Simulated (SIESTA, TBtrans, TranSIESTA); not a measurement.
# Green-function transport: 1,3-propanediamine between two Cu chains, part 3 of 4

Aim: the current through 1,3-propanediamine between two Cu chains as the bias grows, with the potential solved under bias. The current runs along the third cell vector; the first and last atoms are layers of the leads.

SIESTA 5.4.2, TranSIESTA 5.4.2 and TBtrans 5.4.2; PBEsol, numerical atomic orbitals (SZP), PseudoDojo norm-conserving files converted to PSML; Green functions with half-infinite leads (the session's first sound run).

So far, transmission at the Fermi level: step 4 (T(E) at 0 V) 0.0106. Also open channels of the lead: step 4 1.000.

In doubt: a PseudoDojo file used here is known to give poor structures and forces, which bears on pressures, cells, forces and phonons.

### 5. The open system under bias, bias -0.3 V

This step: PBEsol, numerical atomic orbitals (SZP), PseudoDojo norm-conserving files converted to PSML; open system by non-equilibrium Green functions (TranSIESTA 5.4.2).

The lower lead's level is set to -0.15 eV and the upper one's to +0.15 eV. The run starts from the density of the voltage before, since a large jump in bias often fails to converge.

DEV.fdf reads:

```
SystemLabel DEV
NumberOfAtoms 27
NumberOfSpecies 4
%block ChemicalSpeciesLabel
  1 29 Cu
  2 1 H
  3 7 N
  4 6 C
%endblock ChemicalSpeciesLabel
LatticeConstant 1.0 Ang
%block LatticeVectors
  9.435306 0.000000 0.000000
  0.000000 9.000000 0.000000
  0.000000 0.000000 33.863172
%endblock LatticeVectors
AtomicCoordinatesFormat Ang
%block AtomicCoordinatesAndAtomicSpecies
  4.717653 4.500000 1.150000 1
  4.717653 4.500000 3.450000 1
  4.717653 4.500000 5.750000 1
  4.717653 4.500000 8.050000 1
  4.717653 4.500000 10.350000 1
  4.717653 4.500000 12.650000 1
  3.338071 3.685817 14.463785 2
  3.338067 5.314173 14.463787 2
  3.951644 4.499997 14.464974 3
  5.419219 3.617738 15.660391 2
  5.419215 5.382258 15.660393 2
  4.770064 4.499997 15.673171 4
  3.250003 3.616951 16.931585 2
  3.250000 5.383034 16.931586 2
  3.902105 4.499994 16.931586 4
  4.770065 4.499995 18.190001 4
  5.419217 5.382256 18.202779 2
  5.419218 3.617736 18.202782 2
  3.951644 4.499997 19.398199 3
  3.338069 5.314175 19.399384 2
  3.338069 3.685819 19.399387 2
  4.717653 4.500000 21.213172 1
  4.717653 4.500000 23.513172 1
  4.717653 4.500000 25.813172 1
  4.717653 4.500000 28.113172 1
  4.717653 4.500000 30.413172 1
  4.717653 4.500000 32.713172 1
%endblock AtomicCoordinatesAndAtomicSpecies
XC.Functional GGA
XC.Authors PBEsol
PAO.BasisSize SZP
PAO.EnergyShift 0.01 Ry
PAO.SplitNorm 0.15
Mesh.Cutoff 300 Ry
ElectronicTemperature 300 K
Spin non-polarized
MaxSCFIterations 120
SCF.MustConverge true
SCF.DM.Tolerance 0.002
SCF.H.Tolerance 0.03 eV
TS.SCF.DM.Tolerance 0.0001
TS.SCF.H.Tolerance 3.675e-04 Ry
SCF.Mixer.Method Pulay
SCF.Mixer.Weight 0.1
SCF.Mixer.History 4
WriteMullikenPop 1
%block kgrid.MonkhorstPack
  1 0 0 0.0
  0 1 0 0.0
  0 0 5 0.0
%endblock kgrid.MonkhorstPack
%block TS.Elecs
  Left
  Right
%endblock TS.Elecs
%block TS.Elec.Left
  HS ELEC.TSHS
  DM-init bulk
  chemical-potential Left
  semi-inf-direction -A3
  electrode-position 1
  bulk true
  Eta 0.0001 eV
  Out-of-core true
  tbt.Out-of-core false
%endblock TS.Elec.Left
%block TS.Elec.Right
  HS ELEC.TSHS
  DM-init bulk
  chemical-potential Right
  semi-inf-direction +A3
  electrode-position end -1
  bulk true
  Eta 0.0001 eV
  Out-of-core true
  tbt.Out-of-core false
%endblock TS.Elec.Right
%block TS.ChemPots
  Left
  Right
%endblock TS.ChemPots
%block TS.ChemPot.Left
  mu V/2
  contour.eq
    begin
      C-Left
      T-Left
    end
%endblock TS.ChemPot.Left
%block TS.Contour.C-Left
  part circle
  from -130.0 eV + V/2 to -10 kT + V/2
  points 40
  method g-legendre
%endblock TS.Contour.C-Left
%block TS.Contour.T-Left
  part tail
  from prev to inf
  points 10
  method g-fermi
%endblock TS.Contour.T-Left
%block TS.ChemPot.Right
  mu -V/2
  contour.eq
    begin
      C-Right
      T-Right
    end
%endblock TS.ChemPot.Right
%block TS.Contour.C-Right
  part circle
  from -130.0 eV - V/2 to -10 kT - V/2
  points 40
  method g-legendre
%endblock TS.Contour.C-Right
%block TS.Contour.T-Right
  part tail
  from prev to inf
  points 10
  method g-fermi
%endblock TS.Contour.T-Right
TS.Elecs.Neglect.Principal true
TS.Contours.Eq.Pole 2.5 eV
%block TS.Contours.nEq
  neq
%endblock TS.Contours.nEq
%block TS.Contour.nEq.neq
  part line
  from -|V|/2 - 5 kT to |V|/2 + 5 kT
  delta 0.02 eV
  method mid-rule
%endblock TS.Contour.nEq.neq
SaveElectrostaticPotential true
DM.UseSaveDM true
SolutionMethod transiesta
TS.Voltage -0.3 eV
TS.SCF.dQ.Converge false
TS.Contours.nEq.Eta 0.005 eV
```

Command:

```sh
$ OMP_NUM_THREADS=1 mpirun -n 2 siesta DEV.fdf > main.scf-0.3.out
```

The program printed:

```text
[set-up: chosen lines alone; mixer, timer, moment and ruler lines and repeats of a warning are left out throughout]
                           *  WELCOME TO SIESTA  *
reinit: Reading from file DEV.fdf
reinit: System Label: DEV
Semicore shell(s) with  8 electrons included in the valence for Cu
# WARNING: This information might be incomplete!
siesta: System type = chain
initatomlists: Number of atoms, orbitals, and projectors:     27   241   306
redata: Spin configuration                          = none
redata: Mesh Cutoff                                 =   300.0000 Ry
redata: Max. number of SCF Iter                     =      120
Total number of electrons:   260.000000
siesta: k-grid: Number of k-points = 3
ts: Voltage                                         =   -0.3000 Volts
ts: Electronic temperature                          =  300.000000 K
ts: Solution method                                 =    BTD
ts:           >> Electrodes <<
ts: >> Left
ts:   Semi-infinite direction for electrode         = negative wrt. E3
ts:   Chemical shift                                =   -0.150000 eV
ts:   Electronic temperature                        =  300.000000 K
ts:   Bulk H, S in electrode region                 =    T
ts: >> Right
ts:   Semi-infinite direction for electrode         = positive wrt. E3
ts:   Chemical shift                                =    0.150000 eV
ts:   Electronic temperature                        =  300.000000 K
ts:   Bulk H, S in electrode region                 =    T
ts:            >> Residual contour <<
ts:    Number of poles                              =   16
ts:    Number of poles                              =   16
ts:          >> Equilibrium contour <<
ts:         >> non-Equilibrium contour <<
 Left principal cell is perfect!
 Right principal cell is perfect!
Attempting to read DM, EDM from TSDE file... Succeeded...
                     *  WELCOME TO TRANSIESTA  *
InitMesh: MESH = 100 x 96 x 360 = 3456000
InitMesh: Mesh cutoff (required, used) =   300.000   310.449 Ry
[...]
transiesta: Charge distribution, target =    260.00000
Total charge                  [Q]  :    259.83163
Device                        [D]  :    107.35089
Left                          [E1] :    75.63793
Left                 / device [C1] :     0.42140
Right                         [E2] :    75.63793
Right                / device [C2] :     0.42141
Other                         [O]  :      0.36207
Excess charge                [dQ]  : -1.68371E-01
ts-q:         D        E1        C1        E2        C2         dQ
ts-q:   107.126    75.638     0.404    75.638     0.441 -0.391E+00
[...]
iscf     Eharris(eV)        E_KS(eV)     FreeEng(eV)     dDmax    Ef(eV) dHmax(eV)
ts-scf:    1   -74764.003912   -74768.076983   -74768.076983  0.144499 -3.050874  9.269823
ts-q:   103.533    75.638     0.507    75.638     0.391 -0.393E+01
ts-scf:    2   -74101.787237   -74558.450504   -74558.450504  1.572391 -3.050874117.996731
ts-q:   108.024    75.638     0.494    75.638     0.443  0.599E+00
ts-scf:    3   -74769.030695   -74771.276009   -74771.276009  1.572507 -3.050874  9.212976
ts-q:   107.752    75.638     0.440    75.638     0.436  0.266E+00
ts-scf:    4   -74770.185542   -74770.896971   -74770.896971  0.070533 -3.050874  5.157244
ts-q:   107.565    75.638     0.417    75.638     0.430  0.507E-01
ts-scf:    5   -74769.797394   -74770.474771   -74770.474771  0.035605 -3.050874  3.590054
ts-q:   107.521    75.638     0.425    75.638     0.424  0.787E-02
ts-scf:    6   -74770.506895   -74770.508034   -74770.508034  0.020258 -3.050874  3.109327
ts-q:   101.577    75.638     0.423    75.638     0.405 -0.596E+01
ts-scf:    7   -73690.272803   -74427.071727   -74427.071727  1.927469 -3.050874152.982362
ts-q:   100.983    75.638     0.441    75.638     0.405 -0.653E+01
ts-scf:    8   -74251.803982   -74345.039883   -74345.039883  0.220706 -3.050874171.017400
ts-q:   107.284    75.638     0.421    75.638     0.414 -0.243E+00
ts-scf:    9   -74799.197622   -74769.872374   -74769.872374  1.966970 -3.050874  1.683390
ts-q:   107.226    75.638     0.418    75.638     0.414 -0.304E+00
ts-scf:   10   -74769.440780   -74769.697139   -74769.697139  0.023051 -3.050874  2.178249
ts-q:   107.267    75.638     0.423    75.638     0.418 -0.255E+00
ts-scf:   11   -74770.282647   -74769.969099   -74769.969099  0.011331 -3.050874  1.966594
ts-q:   107.313    75.638     0.423    75.638     0.419 -0.207E+00
ts-scf:   12   -74770.291351   -74770.115244   -74770.115244  0.019467 -3.050874  1.108633
ts-q:   107.340    75.638     0.421    75.638     0.422 -0.179E+00
ts-scf:   13   -74770.321075   -74770.210412   -74770.210412  0.019942 -3.050874  0.291341
ts-q:   107.354    75.638     0.421    75.638     0.423 -0.164E+00
ts-scf:   14   -74770.307965   -74770.253456   -74770.253456  0.005493 -3.050874  0.114448
ts-q:   107.356    75.638     0.421    75.638     0.423 -0.163E+00
ts-scf:   15   -74770.262350   -74770.257245   -74770.257245  0.001198 -3.050874  0.094158
ts-q:   107.355    75.638     0.421    75.638     0.422 -0.164E+00
ts-scf:   16   -74770.239445   -74770.248896   -74770.248896  0.001094 -3.050874  0.054700
ts-q:   107.353    75.638     0.421    75.638     0.422 -0.167E+00
ts-scf:   17   -74770.231808   -74770.241200   -74770.241200  0.000996 -3.050874  0.023668
ts-q:   107.352    75.638     0.421    75.638     0.422 -0.167E+00
ts-scf:   18   -74770.234159   -74770.238068   -74770.238068  0.000449 -3.050874  0.023460
ts-q:   107.351    75.638     0.421    75.638     0.422 -0.168E+00
ts-scf:   19   -74770.234022   -74770.236225   -74770.236225  0.000495 -3.050874  0.007749
ts-q:   107.351    75.638     0.421    75.638     0.422 -0.168E+00
ts-scf:   20   -74770.233015   -74770.234792   -74770.234792  0.000232 -3.050874  0.006832
ts-q:   107.351    75.638     0.421    75.638     0.422 -0.168E+00
ts-scf:   21   -74770.236729   -74770.235613   -74770.235613  0.000159 -3.050874  0.006144
ts-q:   107.351    75.638     0.421    75.638     0.422 -0.168E+00
ts-scf:   22   -74770.232394   -74770.234124   -74770.234124  0.000176 -3.050874  0.001052
ts-q:   107.351    75.638     0.421    75.638     0.422 -0.168E+00
ts-scf:   23   -74770.234378   -74770.234227   -74770.234227  0.000012 -3.050874  0.000727
SCF Convergence by DM+H criterion
max |DM_out - DM_in|         :     0.0000123407
max |H_out - H_in|      (eV) :     0.0007272449
     Q(TS) - Q(dev)          :    -0.1682000355
SCF cycle converged after 23 iterations
[...]
siesta: E_KS(eV) =           -63002.5719
[...]
Max    2.911754    constrained
[...]
Max    2.911754    constrained
[...]
transiesta: Charge distribution, target =    260.00000
Total charge                  [Q]  :    259.83180
Device                        [D]  :    107.35106
Left                          [E1] :    75.63793
Left                 / device [C1] :     0.42126
Right                         [E2] :    75.63793
Right                / device [C2] :     0.42155
Other                         [O]  :      0.36207
Excess charge                [dQ]  : -1.68200E-01
[...]
siesta: Final energy (eV):
siesta:  Band Struct. =   -8853.352762
siesta:       Kinetic =   29453.931563
siesta:       Hartree =   55550.710140
siesta:         Edftu =       0.000000
siesta:       Eso     =       0.000000
siesta:    Ext. field =       0.000000
siesta:         Exch. =   -7542.726515
siesta:         Corr. =    -443.971289
siesta:     Bulk bias =       0.000000
siesta:   Exch.-corr. =   -7986.697805
siesta:  Ion-electron = -141068.906806
siesta:       Ion-ion =    1048.391049
siesta:       Ekinion =       0.000000
siesta: D3 dispersion =       0.000000
siesta:         Total =  -63002.571858
ts:         E-dN  =       0.941911
ts:     Band Stru =   -3285.775387
ts:       Kinetic =   10377.496563
ts:      Ion-elec = -133760.134174
ts:         Total =  -74770.234227
siesta:         Fermi =      -3.050874
siesta: Atomic forces (eV/Ang):
siesta:      1   -0.000022   -0.000000    0.161658
siesta:      2   -0.000097   -0.000000    0.029726
siesta:      3   -0.013101   -0.000000    0.519418
siesta:      4    0.106907    0.000000   -0.449942
siesta:      5   -0.137959   -0.000001   -0.230021
siesta:      6   -0.335724   -0.000001   -0.664112
siesta:      7   -1.499033   -1.996100   -0.019988
siesta:      8   -1.499066    1.996123   -0.019980
siesta:      9    2.900516   -0.000026   -1.950477
siesta:     10    1.267650   -1.736316   -0.072199
siesta:     11    1.267662    1.736347   -0.072192
siesta:     12   -2.021532   -0.000028    0.840591
siesta:     13   -1.186743   -1.711950    0.001071
siesta:     14   -1.186763    1.711967    0.001076
siesta:     15    2.296214   -0.000020   -0.018029
siesta:     16   -2.024587    0.000038   -0.824569
siesta:     17    1.269056    1.738749    0.077928
siesta:     18    1.269078   -1.738780    0.077932
siesta:     19    2.911754    0.000002    1.901362
siesta:     20   -1.499282    2.011720    0.037584
siesta:     21   -1.499282   -2.011721    0.037591
siesta:     22   -0.341545   -0.000002    0.696600
siesta:     23   -0.132991   -0.000001    0.240218
siesta:     24    0.105222    0.000000    0.287190
siesta:     25   -0.012905   -0.000000   -0.550725
siesta:     26   -0.000088   -0.000000   -0.033004
siesta:     27   -0.000022   -0.000000    0.103123
siesta: ----------------------------------------
siesta:    Tot    0.003316    0.000000    0.107829
[...]
WARNING: BASIS_ENTHALPY and BASIS_HARRIS_ENTHALPY files are deprecated. They will be removed in future releases.
[...]
Mulliken Atomic Populations:
Atom #   charge [q] valence [e]  Species
     1    -0.000000   19.000000  Cu
     2     0.000000   19.000000  Cu
     3    -0.003521   19.003521  Cu
     4    -0.026073   19.026073  Cu
     5    -0.152937   19.152937  Cu
     6     0.235896   18.764104  Cu
     7     0.245440    0.754560  H
     8     0.245441    0.754559  H
     9    -0.538642    5.538642  N
    10     0.185699    0.814301  H
    11     0.185699    0.814301  H
    12    -0.285013    4.285013  C
    13     0.165471    0.834529  H
    14     0.165471    0.834529  H
    15    -0.322269    4.322269  C
    16    -0.285510    4.285510  C
    17     0.185238    0.814762  H
    18     0.185238    0.814762  H
    19    -0.538537    5.538537  N
    20     0.243863    0.756137  H
    21     0.243862    0.756138  H
    22     0.226938   18.773062  Cu
    23    -0.163812   19.163812  Cu
    24    -0.026095   19.026095  Cu
    25    -0.003647   19.003647  Cu
    26    -0.000000   19.000000  Cu
    27     0.000000   19.000000  Cu
--------------------
 Total     0.168200
[...]
dhscf: Vacuum level (max, mean) =    0.181182   -0.669519 eV
[...]
Job completed
Job completed
```

It took 35 s on 2 MPI ranks of Arm Neoverse V2, shared host; peak memory 0.79 GiB.

Electrostatic, mean over the points within 1.5 Å of the atoms' projections. Table of potential energy less that at 0 V, bias -0.3 V by z:

```tsv
z (Å)	potential energy less that at 0 V, bias -0.3 V (eV)
0	-0.150
2	-0.146
4	-0.143
6	-0.141
8	-0.143
10	-0.137
12	-0.129
14	-0.0815
16	-0.0250
18	0.0314
20	0.0872
22	0.132
24	0.138
26	0.143
28	0.142
30	0.144
32	0.147
```

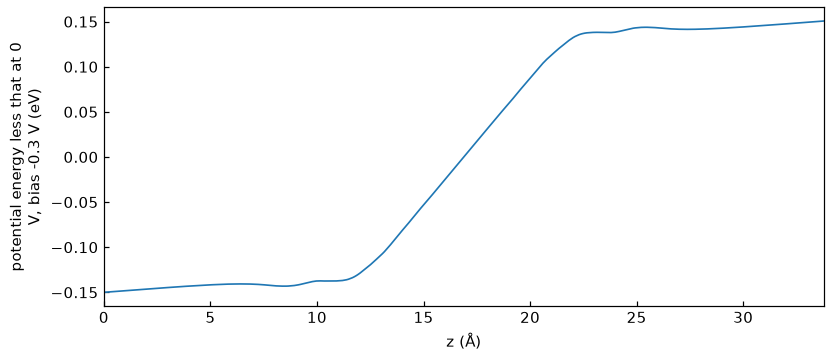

Potential energy less that at 0 V, bias -0.3 V against z.

The open region is not held to a fixed charge; it ends 0.17 electron under neutrality, which is much: levels can be shifted.

### 6. Transmission and current under bias, bias -0.3 V

This step: PBEsol, numerical atomic orbitals (SZP), PseudoDojo norm-conserving files converted to PSML; open system by non-equilibrium Green functions (TBtrans 5.4.2).

The transmission is formed anew from the Hamiltonian under bias, and the current is its integral weighted by the difference of the leads' Fermi functions.

TBT.fdf reads:

```
TS.Voltage -0.3 eV
%block TBT.k
  1 0 0 0.0
  0 1 0 0.0
  0 0 1 0.0
%endblock TBT.k
%block TBT.Contour.line
  from -2.0125 eV to 2.0125 eV
  delta 0.025 eV
  method mid-rule
%endblock TBT.Contour.line
TBT.T.Bulk true
TBT.DOS.Gf true
TBT.T.Eig 3
TBT.Elecs.Eta 0.0001 eV
TBT.DOS.A true
TBT.Current.Orb true
%include DEV.fdf
```

Command:

```sh
$ OMP_NUM_THREADS=1 mpirun -n 2 tbtrans TBT.fdf > main.tbt-0.3.out
```

The program printed:

```text
[set-up: chosen lines alone; mixer, timer, moment and ruler lines and repeats of a warning are left out throughout]
                           *  WELCOME TO TBtrans  *
reinit: Reading from file TBT.fdf
reinit: System Label: DEV
tbt: Number of transport k-points = 1
tbt: Electronic temperature (reference)             =  300.0000 K
tbt: Voltage                                        =   -0.3000 Volts
tbt:           >> Electrodes <<
tbt: >> Left
tbt:   Chemical shift                               =   -0.150000 eV
tbt:   Electronic temperature                       =  300.000000 K
tbt:   Electrode self-energy imaginary Eta          =  0.1000E-03 eV
tbt: >> Right
tbt:   Chemical shift                               =    0.150000 eV
tbt:   Electronic temperature                       =  300.000000 K
tbt:   Electrode self-energy imaginary Eta          =  0.1000E-03 eV
ts:              >> TBtrans contour <<
 Left principal cell is perfect!
 Right principal cell is perfect!
Region (19): [A]-device
  [ 5 -- 23 ]
  [ 1 -- 4 ]
  [ 5 -- 6 ]
  [ 24 -- 27 ]
  [ 22 -- 23 ]
Region (4): [TRI] device region
tbt: [memory] sum of electrode and sparse: 948.363 kB
tbt: Estimated file size of DEV.TBT.nc: 8.060 MB
[...]
Currents (ensure entire Fermi function window):
Left -> Right, V [V] / I [A]: -.300000     V / -.103754E-06 A
Left -> Right, V [V] / P [W]: -.300000     V / -.136162E-07 W
```

Run time: 2 s. Hardware: 2 MPI ranks; peak memory 0.23 GiB.

Numbers from this step:

| Quantity | Value |
| --- | --- |
| transmission at the Fermi level | 0.009078 |
| current | -2.08e-7 A, both spins |

One spin; bias -0.3 V. Transmission against energy, zero at the mean Fermi level:

```tsv
energy (eV)	transmission
-2.0000	1.1e-6
-1.7500	0.00145
-1.5000	0.0860
-1.2500	0.00919
-1.0000	0.00860
-0.7500	0.00737
-0.5000	0.00938
-0.2500	0.0109
0.0000	0.00908
0.2500	0.00367
0.5000	0.00173
0.7500	7.7e-4
1.0000	1.5e-4
1.2500	9.3e-5
1.5000	0.00247
1.7500	0.0228
2.0000	0.364
```

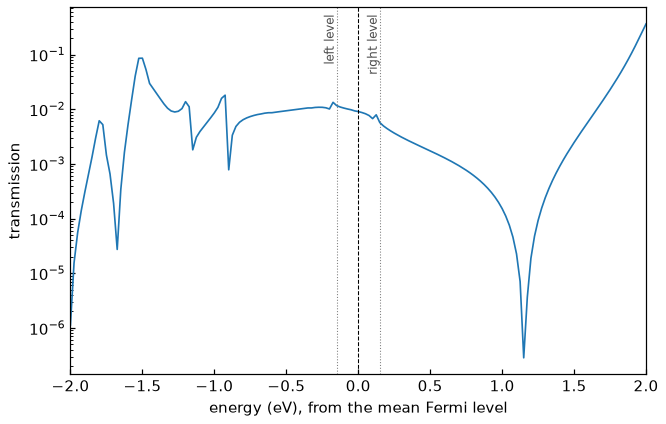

Transmission against energy.

The current is -0.208 μA for both spins, so I/V is 0.00893 G0. TBtrans prints one spin, half of that. By hand: Landauer's sum over the window from -0.15 to 0.15 eV: T at five even points is 0.0117, 0.0101, 0.00908, 0.00769, 0.00570, Simpson's rule gives a mean of 0.00890, and I ≈ 77.48 µS × 0.00890 × -0.3 V = -0.207 μA, with sharp Fermi edges.

### 7. Self-consistent junction under bias, bias -0.6 V

This step: PBEsol, numerical atomic orbitals (SZP), PseudoDojo norm-conserving files converted to PSML; open system by non-equilibrium Green functions (TranSIESTA 5.4.2).

The bias moves on to -0.6 V from the last converged density.

DEV.fdf, as its differences from that of step 5:

```diff
@@ -152,3 +152,3 @@
 SolutionMethod transiesta
-TS.Voltage -0.3 eV
+TS.Voltage -0.6 eV
 TS.SCF.dQ.Converge false
```

Command:

```sh
$ OMP_NUM_THREADS=1 mpirun -n 2 siesta DEV.fdf > main.scf-0.6.out
```

The program printed:

```text
[...]
initatomlists: Number of atoms, orbitals, and projectors:     27   241   306
siesta: k-grid: Number of k-points = 3
ts: Voltage                                         =   -0.6000 Volts
Attempting to read DM, EDM from TSDE file... Succeeded...
InitMesh: MESH = 100 x 96 x 360 = 3456000
[...]
iscf     Eharris(eV)        E_KS(eV)     FreeEng(eV)     dDmax    Ef(eV) dHmax(eV)
[...]
ts-scf:   32   -74770.224507   -74770.224520   -74770.224520  0.000101 -3.050874  0.000720
ts-q:   107.351    75.638     0.421    75.638     0.422 -0.168E+00
[...]
ts-q:   107.351    75.638     0.421    75.638     0.422 -0.168E+00
ts-scf:   35   -74770.224629   -74770.224539   -74770.224539  0.000054 -3.050874  0.000721
[...]
SCF Convergence by DM+H criterion
max |DM_out - DM_in|         :     0.0000541182
max |H_out - H_in|      (eV) :     0.0007212840
     Q(TS) - Q(dev)          :    -0.1681475875
SCF cycle converged after 35 iterations
Total charge                  [Q]  :    259.83185
Excess charge                [dQ]  : -1.68148E-01
siesta:         Total =  -63002.562170
siesta:         Fermi =      -3.050874
dhscf: Vacuum level (max, mean) =    0.331846   -0.669075 eV
Job completed
```

The job ended after 51 s (2 MPI ranks; peak memory 0.83 GiB).

Electrostatic, mean over the points within 1.5 Å of the atoms' projections. The potential energy less that at 0 V, bias -0.6 V by z:

```tsv
z (Å)	potential energy less that at 0 V, bias -0.6 V (eV)
0.0	-0.3
2.5	-0.291
5.0	-0.283
7.5	-0.283
10.0	-0.275
12.5	-0.239
15.0	-0.105
17.5	0.0366
20.0	0.176
22.5	0.274
25.0	0.286
27.5	0.283
30.0	0.288
32.5	0.297
```

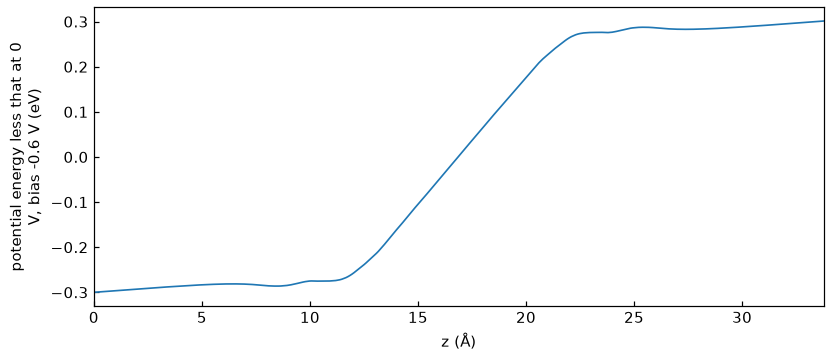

Potential energy less that at 0 V, bias -0.6 V against z.

The open region is not held to a fixed charge; it ends 0.17 electron under neutrality, which is much: levels can be shifted.

[end of part 3 of 4]

[Logs are printed without paths, hosts, clocks, repeated set-up lines and the standing remarks that a program may print on its own settings, such as how far it seeks lower states.]

[Hosts, paths, dates, database ids (printed as entryN), source tags and the programs' standing remarks are cut or masked in the printed files.]

[The hand estimate by Mott's formula is printed only where it lies within 25 % of the full integral.]
